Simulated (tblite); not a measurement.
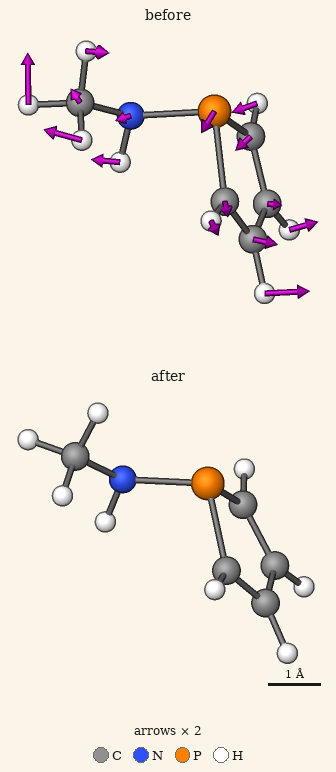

The structure of C5H8NP before (top) and after (bottom) a relaxation, at one scale. The purple arrows give the displacements, 2 times their true length.

A ball-and-stick model, seen from a free direction.

Level of theory: GFN2-xTB geometry optimisation, gas phase in tblite 0.8.0. 

### Summarise the run.

An H atom moves most after the best rigid fit: 0.51 Å. Largest moves by element: H 0.51 Å, P 0.26 Å, C 0.25 Å, N 0.17 Å. Among the contacts that change: C–P 1.868 → 1.810 Å, C–P 1.863 → 1.825 Å, C–H 1.101 → 1.089 Å, C–C 1.354 → 1.342 Å. Among the angles between lasting bonds that change: N–P–C 98.0° → 107.8°, N–P–C 96.4° → 100.3°, P–C–H 125.8° → 122.9°. The energy falls by 0.155 eV in 73 geometry steps. Cost: 0.65 s on 1 thread of Arm Neoverse N1 (shared host).
